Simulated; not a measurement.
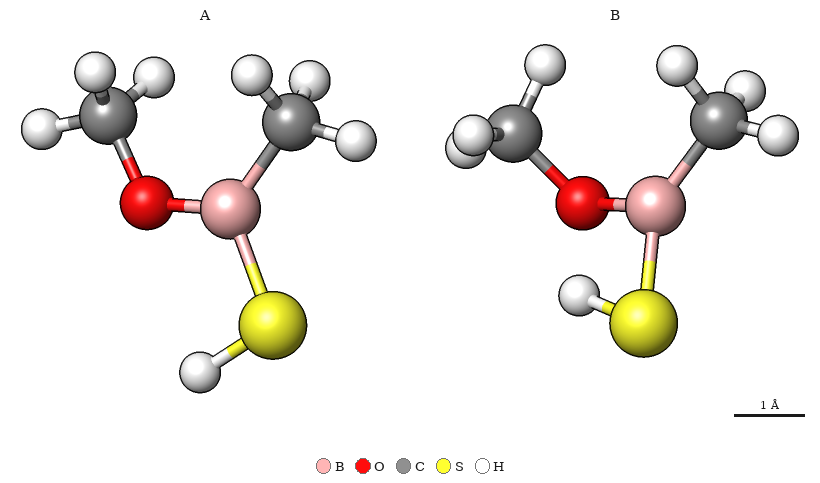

Two geometries of C2H7BOS (started from a transition state, displaced along its imaginary mode), drawn at one scale. One is the start of a relaxation, the other its converged end. The picture is a ball-and-stick view, seen at a tilt.

Method: RKS PBE0-D4/def2-TZVP. (force threshold 0.005 eV/Å; at most 200 steps)

Which geometry has the lower energy?

Answer. Structure A is the relaxed one. An H atom moves most after the best rigid fit: 1.20 Å. Largest moves by element: H 1.20 Å, S 0.60 Å, O 0.47 Å, C 0.27 Å, B 0.22 Å. Among the contacts that change: H–O 1.461 → 2.593 Å, B–O 1.417 → 1.357 Å, B–S 1.780 → 1.816 Å, H–S 1.359 → 1.343 Å. Among the angles between lasting bonds that change: B–S–H 64.6° → 96.5°, S–B–C 136.8° → 118.9°, O–B–S 100.3° → 117.3°. Among other motions, groups turn about B–O by about 50°. The energy falls by 32.5 kcal/mol in 27 accepted moves (30 points after the start). The largest force component goes from 1.9 to 0.0026 eV/Å. The line search rejected the trial steps at points 8, 10, 14 of the run, counted from 0. The forces were under the threshold at step 26 (counted from 0), but the run went on from there.

Run time: the PBE0-D4/def2-TZVP run behind this (12 atoms in its input) needed 47 s (wall time) on 8 threads of Arm Neoverse V2. The command was `dft run in.yaml --threads 8 --pin off --events-out ev --progress --plain --max-ram 19148MiB`. The host was shared, and the program was a development build.
